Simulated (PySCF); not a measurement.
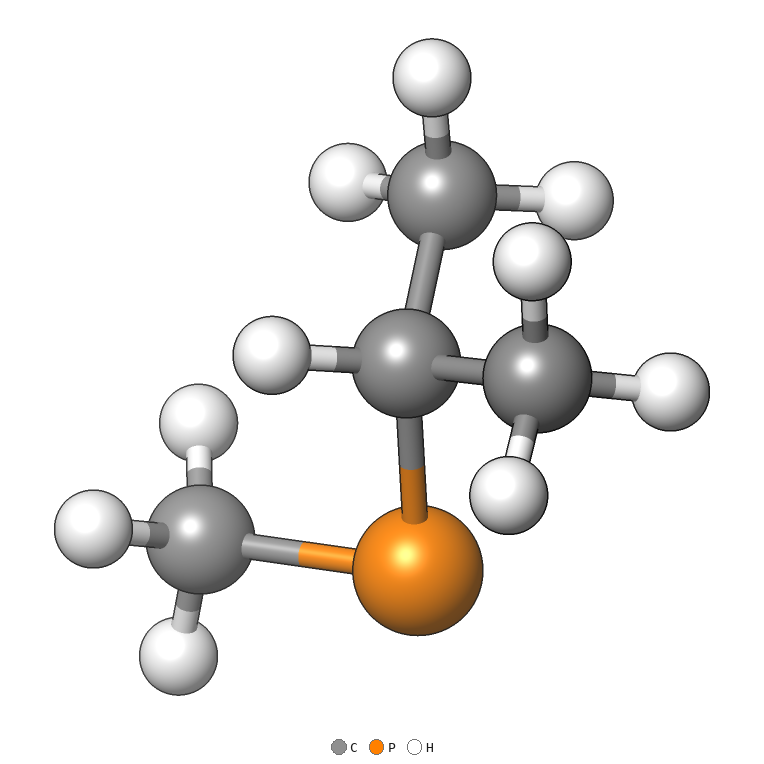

A ball-and-stick model of a molecule.

The species has charge −1 and is a spin singlet. The computed structure is the end point of a GFN2-xTB optimisation. No frequency run is at hand to confirm it as a minimum.

What does the picture show?

Formula C₄H₁₀P⁻. Its SMILES string is `C[P-]C(C)C`. It has no ring. The point group is C1. Coordination: 4 C tetrahedral; 1 P bent.

More results for the same structure follow; atom numbers are the same in all pictures, views and colours differ.

### Shape

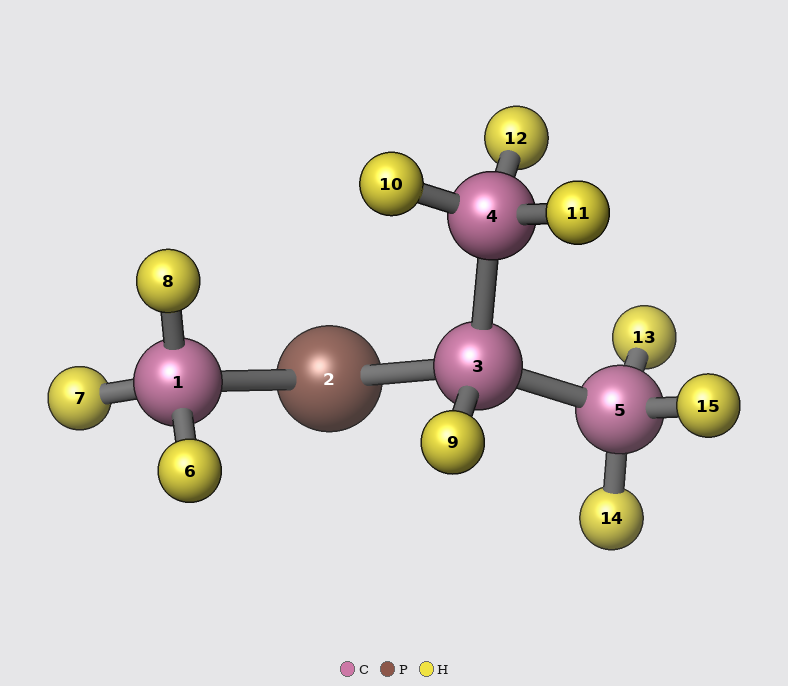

Numbered structure. No frequency run is at hand to confirm it as a minimum.

What are the angles P2–C1–H7, P2–C1–H8, P2–C3–C4, P2–C3–C5, P2–C3–H9, C3–C4–H10, C3–C4–H11, C3–C5–H13, C3–C5–H14, C4–C3–C5, C4–C3–H9, C5–C3–H9?

| angle | degrees |
| --- | --- |
| P2–C1–H7 | 106.8 |
| P2–C1–H8 | 112.3 |
| P2–C3–C4 | 113.2 |
| P2–C3–C5 | 109.2 |
| P2–C3–H9 | 107.5 |
| C3–C4–H10 | 110.4 |
| C3–C4–H11 | 111.1 |
| C3–C5–H13 | 109.6 |
| C3–C5–H14 | 110.0 |
| C4–C3–C5 | 109.9 |
| C4–C3–H9 | 108.4 |
| C5–C3–H9 | 108.6 |

### Charges

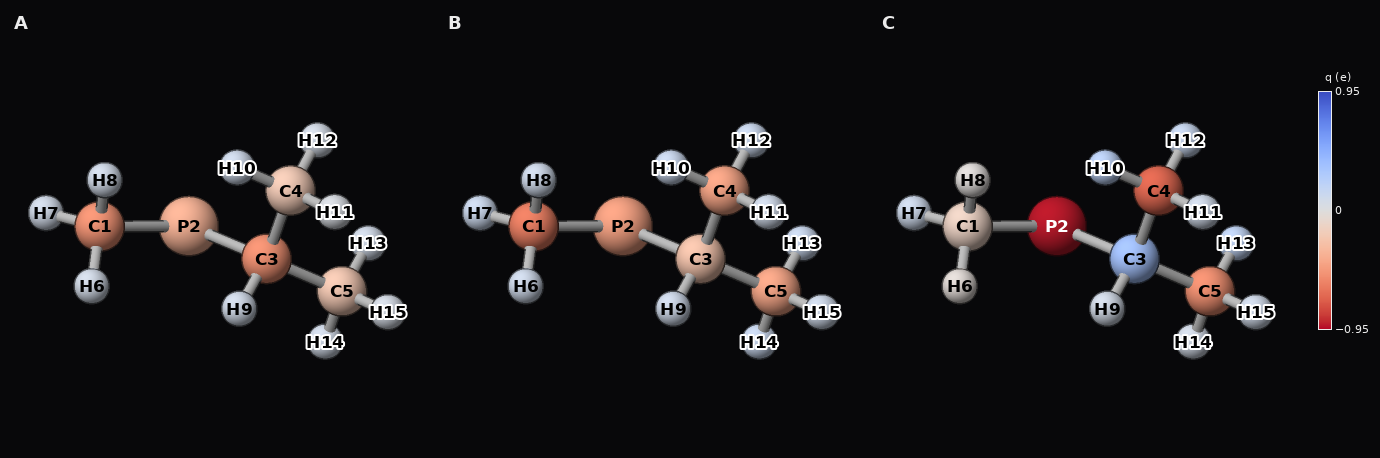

Atomic charges of one calculation by 3 schemes, on one colour scale. No frequency run is at hand to confirm it as a minimum. Computed with PBE0/pcSseg-1 (PySCF 2.14.0).

The schemes are ESP-fitted, IAO, Mulliken. Which panel shows which?

Answer. A Mulliken, B IAO, C ESP-fitted.

List the charges (e), one line for each set of equivalent atoms.

```tsv
atom	Mulliken	IAO	ESP-fitted
C1	−0.49	−0.58	−0.12
P2	−0.33	−0.43	−0.91
C3	−0.50	−0.24	0.34
C4	−0.19	−0.41	−0.67
C5	−0.20	−0.41	−0.51
H6	0.07	0.10	−0.03
H7	0.08	0.12	0.10
H8	0.08	0.09	−0.02
H9	0.08	0.09	0.07
H10	0.09	0.12	0.20
H11	0.03	0.08	0.09
H12	0.07	0.12	0.14
H13	0.08	0.12	0.18
H14	0.08	0.13	0.07
H15	0.05	0.09	0.08
```

### Bond orders

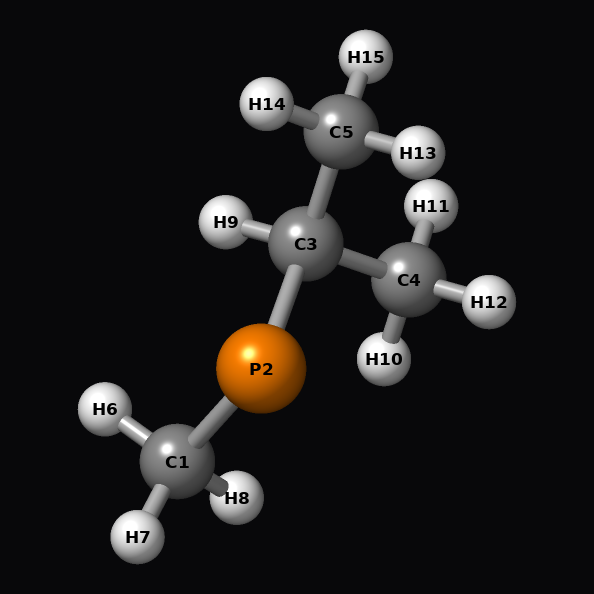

Every bond is drawn as one stick. No frequency run is at hand to confirm it as a minimum. Computed with PBE0/pcSseg-1 (PySCF 2.14.0).

List the Mayer bond orders of C1–P2, C1–H6, C1–H7, C1–H8, P2–C3, C3–C4, C3–C5, C3–H9, C4–H10, C4–H11, C4–H12, C5–H13, C5–H14, C5–H15.

```
  bond  Mayer order  length (Å)
 C1–P2         0.94       1.864
 C1–H6         0.96       1.093
 C1–H7         0.98       1.090
 C1–H8         0.95       1.093
 P2–C3         0.95       1.891
 C3–C4         0.99       1.527
 C3–C5         1.03       1.523
 C3–H9         0.94       1.101
C4–H10         0.97       1.088
C4–H11         0.95       1.096
C4–H12         0.96       1.089
C5–H13         0.96       1.089
C5–H14         0.97       1.088
C5–H15         0.97       1.095
```

### Electronic properties

No frequency run is at hand to confirm it as a minimum. Method: PBE0/def2-SVPD, gas phase (PySCF 2.14.0).

Estimate the mean static polarisability.

Answer. 104.4 bohr³.

Mulliken values depend strongly on the basis set and can even reverse the polarity of a bond. The geometry is semi-empirical. Around P such bond lengths and angles can be off by a tenth of an ångström or more and by several degrees, and values that hang on the shape move with them.

Wall time of the runs with 15 atoms in the input: PBE0/pcSseg-1 NMR shielding, 12 s; TDDFT PBE0/def2-SVPD, 16 s. They ran on one thread of Arm Neoverse V2. Each time covers all that its run computed. The hosts were shared with other jobs, which can slow a run.
